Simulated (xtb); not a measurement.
# C4H8N (SMILES [CH2]C/N=C/C): GFN2-xTB

What is the vertical ionisation energy of C4H8N at GFN2-xTB? 

Program for the calculation: xtb 6.7.1.

5 further runs of the same task are left out: 5 set aside as unsound or not needed.

### Step 1. The molecule

C4H8N has 13 atoms, charge 0, and is taken as a doublet. SMILES: `[CH2]C/N=C/C`. The coordinates come from a GFN2-xTB relaxation. This is one conformer, not always the lowest.

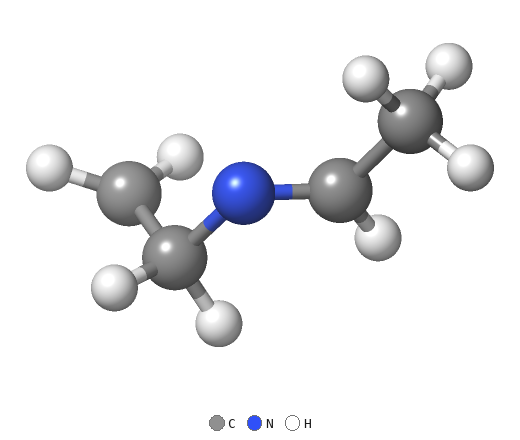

The structure, seen from a chosen angle (carbon grey, nitrogen blue, hydrogen white).

### Step 2. Energy and forces at GFN2-xTB

start.xyz reads:

```xyz
13
start
C     -0.609250     1.941680     0.993770
C     -1.259970     0.868530     0.224350
N     -0.452960    -0.334690     0.304560
C      0.378750    -0.614710    -0.591620
C      1.245990    -1.818190    -0.488470
H      0.377380     2.257020     0.710270
H     -0.985250     2.244790     1.950010
H     -2.240140     0.624900     0.638610
H     -1.375000     1.177300    -0.831800
H      0.517970    -0.002250    -1.496700
H      1.084810    -2.466480    -1.348770
H      2.293080    -1.517290    -0.489850
H      1.024590    -2.360600     0.425630
```

On the command line:

```console
$ xtb start.xyz -u 1 --json --grad --parallel 1 > xtb.out
```

Log:

```text
* xtb version 6.7.1
[...]
          :  # basis functions                  28          :
[...]
          :  # electrons                        29          :
[...]
          :  Hamiltonian                  GFN2-xTB          :
[...]
          :  net charge                          0          :
          :  unpaired electrons                  1          :
[...]
   *** convergence criteria satisfied after 10 iterations ***
[...]
         ::                     SUMMARY                     ::
         :::::::::::::::::::::::::::::::::::::::::::::::::::::
         :: total energy             -15.449321020622 Eh    ::
         :: gradient norm              0.000332949066 Eh/a0 ::
         :: HOMO-LUMO gap              2.405025193795 eV    ::
         ::.................................................::
         :: SCC energy               -15.681929338137 Eh    ::
         :: -> isotropic ES            0.009275759482 Eh    ::
         :: -> anisotropic ES          0.003199651082 Eh    ::
         :: -> anisotropic XC          0.017229948700 Eh    ::
         :: -> dispersion             -0.006238197533 Eh    ::
         :: repulsion energy           0.232608317514 Eh    ::
         :: add. restraining           0.000000000000 Eh    ::
         :: total charge               0.000000000000 e     ::
         :::::::::::::::::::::::::::::::::::::::::::::::::::::
[...]
        15        1.0000           -0.3156923              -8.5904 (HOMO)
        16                         -0.2273093              -6.1854 (LUMO)
[...]
     #   Z          covCN         q      C6AA      α(0)
     1   6 C        2.839    -0.107    30.706     9.081
     2   6 C        3.761     0.028    20.144     6.398
     3   7 N        1.833    -0.225    26.761     7.666
     4   6 C        2.840     0.086    26.087     8.370
     5   6 C        3.759    -0.114    22.738     6.798
     6   1 H        0.926     0.035     2.518     2.481
     7   1 H        0.926     0.041     2.429     2.437
     8   1 H        0.924     0.049     2.331     2.388
     9   1 H        0.922     0.030     2.582     2.513
    10   1 H        0.923    -0.001     3.076     2.743
    11   1 H        0.925     0.056     2.245     2.343
    12   1 H        0.925     0.058     2.228     2.334
    13   1 H        0.925     0.065     2.143     2.289
[...]
     #   Z sym  total        # sym  WBO       # sym  WBO       # sym  WBO
 ---------------------------------------------------------------------------
     1   6 C    3.248 --     2 C    1.075     7 H    0.986     6 H    0.985
     2   6 C    3.986 --     1 C    1.075     3 N    0.975     8 H    0.967
                             9 H    0.932
     3   7 N    3.094 --     4 C    1.906     2 C    0.975
     4   6 C    3.973 --     3 N    1.906     5 C    1.038    10 H    0.939
     5   6 C    3.995 --     4 C    1.038    13 H    0.983    11 H    0.965
                            12 H    0.963
     6   1 H    0.999 --     1 C    0.985
     7   1 H    0.998 --     1 C    0.986
     8   1 H    0.998 --     2 C    0.967
     9   1 H    0.997 --     2 C    0.932
    10   1 H    1.000 --     4 C    0.939
    11   1 H    0.997 --     5 C    0.965
[...]
molecular dipole:
                 x           y           z       tot (Debye)
 q only:        0.191      -0.178      -0.240
   full:        0.333      -0.051      -0.573       1.689
molecular quadrupole (traceless):
[...]
          | TOTAL ENERGY              -15.449321020622 Eh   |
          | GRADIENT NORM               0.000332949066 Eh/α |
          | HOMO-LUMO GAP               2.405025193795 eV   |
           -------------------------------------------------
[...]
```

Standard error:

```text
normal termination of xtb
```

It took 0.031 s on 1 thread of AMD EPYC 9R45 (Zen 5), shared host.

### Step 3. The singlet cation at the same level

.CHRG reads:

```
1
```

.UHF reads:

```
0
```

coord reads:

```
$coord angs
    -0.6092500     1.9416800     0.9937700  C
    -1.2599700     0.8685300     0.2243500  C
    -0.4529600    -0.3346900     0.3045600  N
     0.3787500    -0.6147100    -0.5916200  C
     1.2459900    -1.8181900    -0.4884700  C
     0.3773800     2.2570200     0.7102700  H
    -0.9852500     2.2447900     1.9500100  H
    -2.2401400     0.6249000     0.6386100  H
    -1.3750000     1.1773000    -0.8318000  H
     0.5179700    -0.0022500    -1.4967000  H
     1.0848100    -2.4664800    -1.3487700  H
     2.2930800    -1.5172900    -0.4898500  H
     1.0245900    -2.3606000     0.4256300  H
$end
```

On the command line:

```console
$ xtb --gfn 2 --grad --json -- coord > out.txt
```

Log, shortened:

```text
* xtb version 6.7.1
[...]
          :  # basis functions                  28          :
[...]
          :  # electrons                        28          :
[...]
          :  Hamiltonian                  GFN2-xTB          :
[...]
          :  net charge                          1          :
          :  unpaired electrons                  0          :
[...]
   *** convergence criteria satisfied after 14 iterations ***
[...]
         ::                     SUMMARY                     ::
         :::::::::::::::::::::::::::::::::::::::::::::::::::::
         :: total energy             -14.999584845905 Eh    ::
         :: gradient norm              0.057990731273 Eh/a0 ::
         :: HOMO-LUMO gap              0.763871717796 eV    ::
         ::.................................................::
         :: SCC energy               -15.232193163420 Eh    ::
         :: -> isotropic ES            0.098273768728 Eh    ::
         :: -> anisotropic ES         -0.013469679531 Eh    ::
         :: -> anisotropic XC          0.019462521111 Eh    ::
         :: -> dispersion             -0.005096829289 Eh    ::
         :: repulsion energy           0.232608317514 Eh    ::
         :: add. restraining           0.000000000000 Eh    ::
         :: total charge               1.000000000000 e     ::
         :::::::::::::::::::::::::::::::::::::::::::::::::::::
[...]
        14        2.0000           -0.6036023             -16.4249 (HOMO)
        15        0.0000           -0.5755305             -15.6610 (LUMO)
[...]
molecular dipole:
                 x           y           z       tot (Debye)
 q only:       -0.354       0.930       0.054
   full:       -0.258       1.106      -0.224       2.943
molecular quadrupole (traceless):
[...]
          | TOTAL ENERGY              -14.999584845905 Eh   |
          | GRADIENT NORM               0.057990731273 Eh/α |
          | HOMO-LUMO GAP               0.763871717796 eV   |
           -------------------------------------------------
[...]
```

Standard error:

```text
normal termination of xtb
```

Run time: 0.03 s. Hardware: 1 thread of AMD EPYC 9R45 (Zen 5), shared host.

### Step 4. Results

Level: GFN2-xTB.

| quantity | value |
| --- | --- |
| doublet C4H8N: total energy | -15.44932 Eh |
| doublet C4H8N: dipole moment | 1.69 D |
| doublet C4H8N: HOMO energy (partly filled) | -8.59 eV |
| doublet C4H8N: LUMO energy | -6.19 eV |
| doublet C4H8N: dispersion energy | -16.38 kJ/mol |
| doublet C4H8N: largest force on an atom | 0.010 eV/Å |
| doublet C4H8N: mean polarisability (D4 model) | 57.8 bohr³ |
| singlet cation: total energy | -14.99958 Eh |
| singlet cation: HOMO energy | -16.42 eV |
| singlet cation: LUMO energy | -15.66 eV |
| singlet cation: HOMO–LUMO gap | 0.76 eV |
| singlet cation: dispersion energy | -13.38 kJ/mol |
| singlet cation: largest force on an atom | 1.682 eV/Å |
| singlet cation: mean polarisability (D4 model) | 52.7 bohr³ |
| vertical ionisation energy (to the singlet cation) | 12.238 eV |

In words: Removing an electron at fixed nuclei costs 12.24 eV (1181 kJ/mol). Only the singlet of the ionised species was computed; a triplet could lie lower. No empirical shift is applied, and without it xTB methods put this difference several eV too high.
